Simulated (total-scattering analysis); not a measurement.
# Pair distribution function of hydrogen peroxide

88 atoms of hydrogen peroxide at 310 K were simulated by ab initio molecular dynamics, DFT, PBE, plane waves, PAW, Langevin thermostat, no spin, fixed volume, run in the unnamed code. The density is 1.44 g/cm³, the mean pressure 1.1 GPa. All curves are averages over 0.8 ps. That is long enough for bond lengths and angles, too short for slow changes of the network. It starts from the last frame of a classical run.

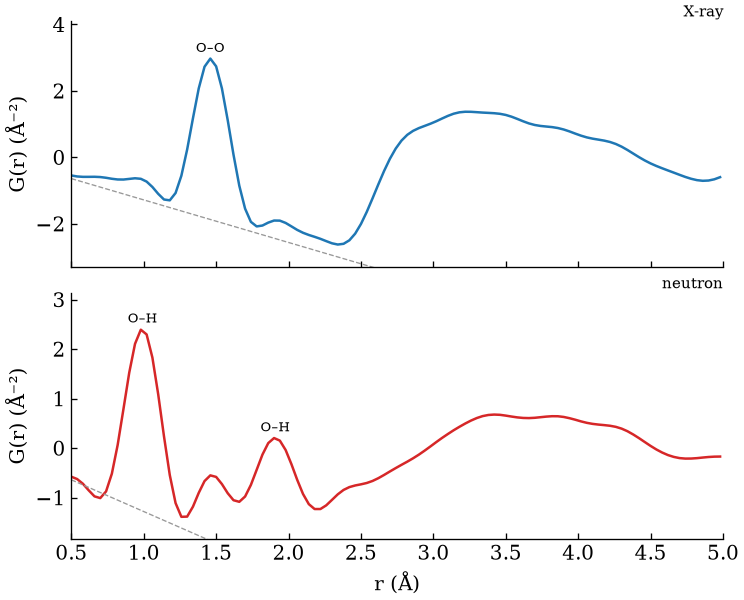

In the X-ray curve the peak at 1.46 Å comes mainly from O–O pairs. In the neutron curve the peak at 0.99 Å comes mainly from O–H pairs and that at 1.91 Å from O–H pairs. X-rays bring out O–O (79 % of their weight at Q = 0, 22 % for neutrons), neutrons O–H (50 % against 20 %). Hydrogen is taken as deuterium. At small r no two atoms meet, and G(r) follows −4πρ₀r (dashed) with ρ₀ = 0.1020 atoms per Å³. Measured curves are checked by that slope. The curves include the broadening of a measurement up to Q = 20 Å⁻¹ with a Lorch window.

The run (unnamed code, dynamics of 1125 steps, PBE, HO, 88 atoms, k-mesh 1×1×1, cutoff 420 eV) took 67 min on 4 threads of Arm Neoverse V1, shared host.
